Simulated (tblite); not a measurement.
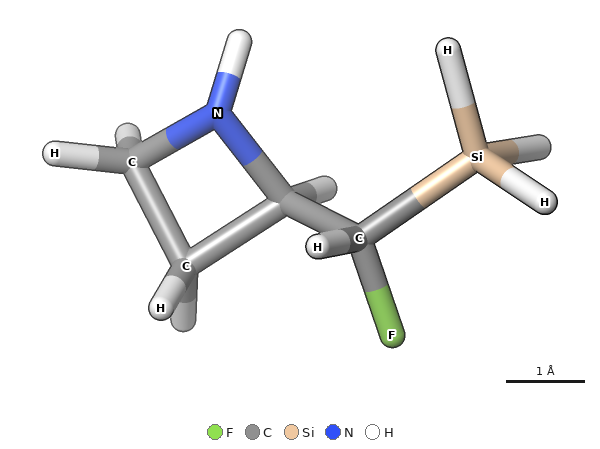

*The input geometry (stick view, seen at a tilt).*

## Geometry relaxation, with input and output: C₄H₁₀FNSi

The run: geometry relaxation of C₄H₁₀FNSi. Method and program: GFN2-xTB geometry optimisation, gas phase (tblite 0.8.0).

It belongs to a series of runs on one base structure; here: constitutional isomer.

**The input**
```
{"job": {"kind": "relax", "xc": "GFN2-xTB", "basis": "xTB"}, "charge": 0, "multiplicity": 1}
F      0.897800    -1.309100    -1.621000
C      0.903900    -0.763200    -0.370600
Si     2.598800    -0.015500    -0.096600
C     -0.274900     0.201900    -0.289600
C     -1.668300    -0.467200    -0.422500
C     -2.100100     0.504200     0.677500
N     -0.678600     0.558200     1.108200
H      0.782200    -1.599100     0.339100
H      2.845200     1.084600    -1.070700
H      2.708100     0.576300     1.265700
H      3.670500    -1.022900    -0.249700
H     -0.169300     1.067000    -0.935900
H     -2.165400    -0.335400    -1.386600
H     -1.710600    -1.522300    -0.140900
H     -2.791300     0.109800     1.424800
H     -2.481300     1.465700     0.326800
H     -0.373700     1.478900     1.432200
```

The first line tells a small driver script what to run in tblite; the rest is the geometry in Å.

Run on 1 CPU thread, shared host.

Command:
```bash
OMP_NUM_THREADS=1 python <driver script> task.json out
```

**Log**
```
step      E/eV     max force
  0    -626.08670    1.912
  1    -626.20241    0.873
  2    -626.23494    0.445
  3    -626.25022    0.257
  4    -626.25854    0.204
  5    -626.26341    0.166
  6    -626.26654    0.147
  7    -626.26905    0.100
  8    -626.27167    0.133
  9    -626.27456    0.149
 10    -626.27743    0.137
 11    -626.27984    0.120
 12    -626.28173    0.107
 13    -626.28358    0.102
 14    -626.28576    0.125
 15    -626.28825    0.146
 16    -626.29093    0.171
 17    -626.29369    0.170
 18    -626.29655    0.141
 19    -626.29958    0.132
 20    -626.30274    0.116
 21    -626.30562    0.130
 22    -626.30777    0.104
 23    -626.30933    0.097
 24    -626.31069    0.087
 25    -626.31204    0.095
 26    -626.31338    0.114
 27    -626.31460    0.084
 28    -626.31560    0.071
 29    -626.31645    0.073
 30    -626.31721    0.081
 31    -626.31789    0.074
 32    -626.31850    0.065
 33    -626.31906    0.059
 34    -626.31957    0.060
 35    -626.32003    0.065
 36    -626.32045    0.046
 37    -626.32083    0.050
 38    -626.32120    0.052
 39    -626.32154    0.052
 40    -626.32182    0.040
 41    -626.32210    0.039
 42    -626.32243    0.043
 43    -626.32283    0.060
 44    -626.32328    0.062
 45    -626.32369    0.045
 46    -626.32403    0.045
 47    -626.32432    0.044
 48    -626.32461    0.044
 49    -626.32494    0.048
 50    -626.32538    0.061
 51    -626.32592    0.064
 52    -626.32636    0.052
 53    -626.32672    0.045
 54    -626.32701    0.044
 55    -626.32737    0.060
 56    -626.32786    0.066
 57    -626.32844    0.056
 58    -626.32890    0.057
 59    -626.32917    0.046
 60    -626.32935    0.038
 61    -626.32950    0.029
 62    -626.32970    0.031
 63    -626.32984    0.039
 64    -626.33006    0.042
 65    -626.33025    0.035
 66    -626.33038    0.020
 67    -626.33044    0.019
 68    -626.33050    0.022
 69    -626.33059    0.034
 70    -626.33073    0.040
 71    -626.33086    0.029
 72    -626.33097    0.024
 73    -626.33108    0.027
 74    -626.33123    0.033
 75    -626.33144    0.044
 76    -626.33172    0.042
 77    -626.33202    0.046
 78    -626.33233    0.047
 79    -626.33266    0.048
 80    -626.33298    0.037
 81    -626.33325    0.033
 82    -626.33348    0.032
 83    -626.33369    0.048
 84    -626.33391    0.049
 85    -626.33414    0.053
 86    -626.33431    0.027
 87    -626.33449    0.030
 88    -626.33463    0.025
 89    -626.33474    0.023
 90    -626.33485    0.026
 91    -626.33502    0.024
 92    -626.33517    0.024
 93    -626.33527    0.021
 94    -626.33532    0.017
 95    -626.33535    0.015
 96    -626.33538    0.011
 97    -626.33540    0.010
 98    -626.33542    0.010
 99    -626.33544    0.010
100    -626.33547    0.014
101    -626.33551    0.013
102    -626.33555    0.020
103    -626.33563    0.026
104    -626.33576    0.031
105    -626.33601    0.049
106    -626.33644    0.061
107    -626.33702    0.058
108    -626.33762    0.059
109    -626.33825    0.081
110    -626.33899    0.160
111    -626.33680    0.238
112    -626.34090    0.076
113    -626.34210    0.106
114    -626.34608    0.224
115    -626.34887    0.134
116    -626.35183    0.152
117    -626.35239    0.160
118    -626.35336    0.238
119    -626.34858    0.352
120    -626.35827    0.137
121    -626.36159    0.138
122    -626.36421    0.164
123    -626.36974    0.172
124    -626.37692    0.148
125    -626.38015    0.175
126    -626.38371    0.170
127    -626.38736    0.226
128    -626.38682    0.404
129    -626.39469    0.153
130    -626.39878    0.191
131    -626.40725    0.153
132    -626.41523    0.244
133    -626.42588    0.244
134    -626.43605    0.253
135    -626.44087    0.219
136    -626.44373    0.236
137    -626.44608    0.250
138    -626.44935    0.185
139    -626.45183    0.138
140    -626.45415    0.119
141    -626.45563    0.133
142    -626.45781    0.090
143    -626.45928    0.118
144    -626.46053    0.126
145    -626.46199    0.096
146    -626.46336    0.071
147    -626.46422    0.054
148    -626.46482    0.057
149    -626.46566    0.071
150    -626.46650    0.073
151    -626.46733    0.095
152    -626.46812    0.086
153    -626.46920    0.086
154    -626.47051    0.099
155    -626.47196    0.088
156    -626.47311    0.064
157    -626.47395    0.064
158    -626.47447    0.058
159    -626.47492    0.078
160    -626.47542    0.069
161    -626.47599    0.059
162    -626.47639    0.043
163    -626.47664    0.030
164    -626.47677    0.023
165    -626.47685    0.019
166    -626.47691    0.010
167    -626.47694    0.012
168    -626.47696    0.011
169    -626.47697    0.008
```

**Trajectory as extended XYZ (Å, eV, eV/Å), 6 of the 170 frames kept, from step=0 to step=169**
```
17
Properties=species:S:1:pos:R:3:forces:R:3 step=0 energy=-626.08670
F     0.8978   -1.3091   -1.6210   -0.0700  -0.5100  -0.8820
C     0.9039   -0.7632   -0.3706   -0.3280   0.2390   0.6760
Si    2.5988   -0.0155   -0.0966    1.4830   1.0290   0.3810
C    -0.2749    0.2019   -0.2896   -0.4900  -1.1620   1.4370
C    -1.6683   -0.4672   -0.4225   -0.2900   0.7500  -0.8090
C    -2.1001    0.5042    0.6775    0.3620  -0.5630   0.6280
N    -0.6786    0.5582    1.1082   -0.2030   0.4720  -0.8020
H     0.7822   -1.5991    0.3391   -0.3560   0.1520  -0.1510
H     2.8452    1.0846   -1.0707   -0.1620  -0.3520   0.1940
H     2.7081    0.5763    1.2657   -0.1730  -0.2340  -0.3750
H     3.6705   -1.0229   -0.2497   -0.3470   0.1100  -0.0300
H    -0.1693    1.0670   -0.9359    0.1490   0.0660  -0.2680
H    -2.1654   -0.3354   -1.3866    0.0630  -0.0890   0.0430
H    -1.7106   -1.5223   -0.1409    0.2080   0.3640   0.1000
H    -2.7913    0.1098    1.4248    0.1340   0.0220   0.1530
H    -2.4813    1.4657    0.3268   -0.0070  -0.0380  -0.2400
H    -0.3737    1.4789    1.4322    0.0270  -0.2560  -0.0540
17
Properties=species:S:1:pos:R:3:forces:R:3 step=34 energy=-626.31957
F     0.9553   -1.4482   -1.5823    0.0180   0.0280  -0.0270
C     0.8901   -0.8179   -0.3404    0.0030  -0.0020  -0.0220
Si    2.5816    0.0306   -0.0083    0.0210  -0.0110   0.0020
C    -0.2653    0.1689   -0.3591   -0.0280   0.0060  -0.0200
C    -1.6957   -0.3861   -0.4848   -0.0540   0.0000   0.0250
C    -2.0260    0.4511    0.7571   -0.0010   0.0080   0.0090
N    -0.5923    0.6668    0.9777    0.0050  -0.0050   0.0270
H     0.6691   -1.6171    0.3746    0.0050   0.0170   0.0340
H     2.7229    1.0954   -1.0064    0.0190  -0.0200   0.0310
H     2.5774    0.5724    1.3486   -0.0360  -0.0020  -0.0140
H     3.6313   -0.9709   -0.1779   -0.0160  -0.0100  -0.0140
H    -0.0620    0.9508   -1.1045    0.0010  -0.0090  -0.0160
H    -2.2305   -0.1278   -1.3942    0.0090   0.0110  -0.0190
H    -1.7601   -1.4583   -0.3218    0.0360  -0.0070   0.0250
H    -2.5049   -0.0689    1.5902    0.0180   0.0100  -0.0200
H    -2.5954    1.3590    0.5256    0.0050  -0.0330   0.0050
H    -0.3026    1.6122    1.1961   -0.0050   0.0170  -0.0070
17
Properties=species:S:1:pos:R:3:forces:R:3 step=68 energy=-626.33050
F     1.0060   -1.3622   -1.6643   -0.0100   0.0000  -0.0180
C     0.8757   -0.7844   -0.4026    0.0140  -0.0140  -0.0100
Si    2.5624    0.0059    0.0634   -0.0020   0.0060   0.0060
C    -0.2849    0.1955   -0.4367    0.0040  -0.0040  -0.0060
C    -1.7057   -0.3974   -0.4568   -0.0100  -0.0020   0.0090
C    -1.9731    0.4306    0.8055   -0.0030  -0.0010   0.0050
N    -0.5469    0.7725    0.8856   -0.0060   0.0050   0.0000
H     0.6246   -1.6107    0.2715    0.0050  -0.0080   0.0040
H     2.8313    1.0825   -0.8916   -0.0010   0.0030   0.0010
H     2.4728    0.5118    1.4287   -0.0120   0.0030   0.0090
H     3.5694   -1.0463   -0.0676   -0.0050   0.0120   0.0010
H    -0.1155    0.9252   -1.2390    0.0120   0.0010  -0.0110
H    -2.3084   -0.1480   -1.3259    0.0010   0.0040   0.0000
H    -1.7275   -1.4723   -0.2984   -0.0050  -0.0040   0.0070
H    -2.3083   -0.1247    1.6843   -0.0090   0.0060   0.0010
H    -2.6466    1.2777    0.6408    0.0200  -0.0010   0.0010
H    -0.3323    1.7563    0.9934    0.0060  -0.0040   0.0010
17
Properties=species:S:1:pos:R:3:forces:R:3 step=101 energy=-626.33551
F     1.0778   -1.2572   -1.7944    0.0000  -0.0020   0.0010
C     0.8780   -0.7976   -0.4946   -0.0110   0.0030   0.0040
Si    2.5062    0.0103    0.1278    0.0010   0.0070  -0.0010
C    -0.2994    0.1622   -0.4886   -0.0070   0.0010  -0.0030
C    -1.7205   -0.4262   -0.4053    0.0060   0.0000  -0.0050
C    -1.9197    0.4622    0.8280   -0.0010  -0.0040  -0.0030
N    -0.4869    0.7811    0.8276    0.0040   0.0010   0.0000
H     0.6288   -1.6873    0.0937    0.0060  -0.0070   0.0020
H     2.8199    1.1213   -0.7733   -0.0020   0.0000   0.0110
H     2.3037    0.4639    1.4990    0.0020  -0.0100  -0.0040
H     3.5470   -1.0131    0.0401    0.0030   0.0010  -0.0080
H    -0.1779    0.8683   -1.3210   -0.0040  -0.0020   0.0000
H    -2.3703   -0.2186   -1.2514    0.0090  -0.0040  -0.0010
H    -1.7325   -1.4919   -0.1907   -0.0090   0.0070   0.0060
H    -2.2294   -0.0428    1.7453    0.0060  -0.0060   0.0070
H    -2.5831    1.3145    0.6509    0.0040   0.0060  -0.0100
H    -0.2489    1.7630    0.8968   -0.0070   0.0110   0.0030
17
Properties=species:S:1:pos:R:3:forces:R:3 step=135 energy=-626.44087
F     1.4652   -0.7022   -2.1195    0.0830   0.0560  -0.1450
C     0.8555   -0.7768   -0.8787   -0.0790   0.0540  -0.0110
Si    1.9933   -0.0890    0.5053    0.0920  -0.0080   0.1930
C    -0.3944    0.0771   -0.8484    0.1190   0.1410  -0.0120
C    -1.5989   -0.5132   -0.1128   -0.0710  -0.0380   0.0350
C    -1.4503    0.6170    0.9057   -0.0630   0.0860   0.0670
N    -0.2295    1.0667    0.2314    0.1040   0.0960   0.0130
H     0.5958   -1.8277   -0.7580    0.0780  -0.1910   0.0240
H     2.4058    1.2929    0.2816   -0.0640  -0.0530  -0.0400
H     1.4020   -0.3771    1.8148    0.0320   0.0300  -0.1160
H     3.2167   -0.9061    0.3808   -0.0400  -0.0090   0.0210
H    -0.6020    0.4841   -1.8438   -0.0410   0.0300   0.0560
H    -2.5255   -0.5327   -0.6714   -0.1590   0.0190  -0.0720
H    -1.4028   -1.4937    0.2993   -0.0220  -0.2080   0.0640
H    -1.2581    0.2929    1.9319   -0.0100   0.0690  -0.0250
H    -2.2584    1.3553    0.9044   -0.0060  -0.0970   0.0030
H    -0.2215    2.0443   -0.0324    0.0460   0.0240  -0.0550
17
Properties=species:S:1:pos:R:3:forces:R:3 step=169 energy=-626.47697
F     1.5094   -0.2982   -2.1724    0.0000  -0.0020  -0.0060
C     0.8792   -0.6821   -0.9923    0.0020   0.0020   0.0060
Si    1.9655   -0.2024    0.5201    0.0030  -0.0020   0.0070
C    -0.4174    0.0796   -0.8336    0.0020   0.0000  -0.0040
C    -1.5066   -0.5828    0.0228   -0.0010  -0.0030  -0.0010
C    -1.4686    0.6767    0.8959   -0.0030   0.0010   0.0020
N    -0.2505    1.1063    0.2061    0.0030  -0.0050   0.0020
H     0.6988   -1.7552   -1.1060    0.0020  -0.0040  -0.0010
H     2.4366    1.1677    0.3841   -0.0010   0.0030  -0.0040
H     1.2575   -0.5140    1.7566   -0.0010  -0.0030  -0.0030
H     3.1305   -1.1002    0.4350   -0.0010   0.0000   0.0010
H    -0.7790    0.4527   -1.7990   -0.0030   0.0000  -0.0020
H    -2.4484   -0.7925   -0.4775    0.0000   0.0020  -0.0010
H    -1.1559   -1.4758    0.5335    0.0040  -0.0010   0.0010
H    -1.3145    0.5253    1.9658   -0.0010  -0.0010   0.0020
H    -2.3305    1.3339    0.7464   -0.0040   0.0050   0.0020
H    -0.2133    2.0731   -0.0954   -0.0010   0.0080  -0.0010
```

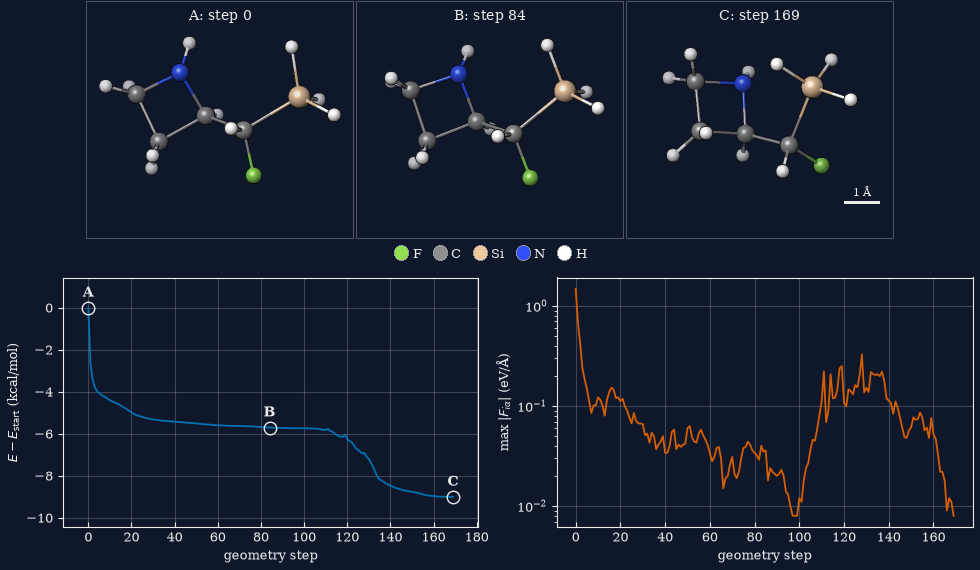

*Frames of the relaxation (ball-and-stick view, seen at a tilt) above the curves, on which the letters mark them (steps are counted from 0).*

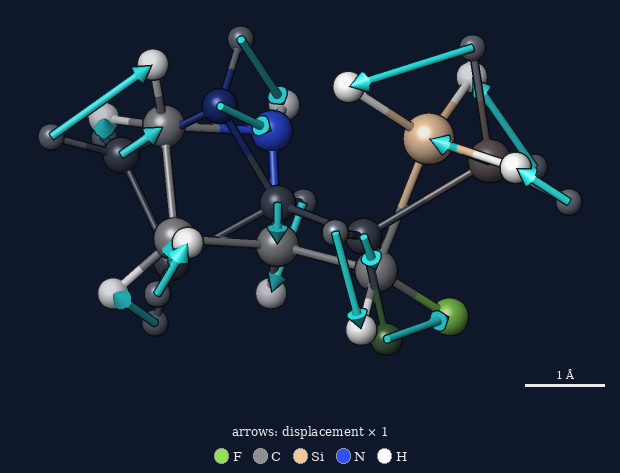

*Start (faint) and end (solid) with the displacements as teal arrows, at true length (ball-and-stick view, seen at a tilt). The two geometries are laid on each other by the best rigid fit.*

Over 169 geometry steps the energy falls by 9.00 kcal/mol. Largest force component: 1.5 eV/Å at the start, 0.008 eV/Å at the end. The atom that moves furthest after the best rigid fit is H10 (1.85 Å). By element the largest moves are H 1.85 Å, F 1.33 Å, N 1.13 Å, Si 0.89 Å, C 0.67 Å. Among the contacts that change: C2–Si3 1.873 → 1.923 Å, Si3–H10 1.489 → 1.459 Å, F1–C2 1.364 → 1.392 Å, C4–N7 1.498 → 1.471 Å. Among the angles that change: Si3–C2–C4 116.0° → 106.0°, H9–Si3–H10 107.0° → 115.9°, C2–Si3–H11 111.6° → 104.4°. (Atoms are counted from 1 in the order of the input.)

**Results in brief**

```tsv
quantity	value
outcome	converged
total energy	−626.4770 eV
wall time	3.3 s
peak memory	0.18 GiB
```

Hardware used: one thread of Intel Xeon at 2.5 GHz. The machine was shared with other jobs.
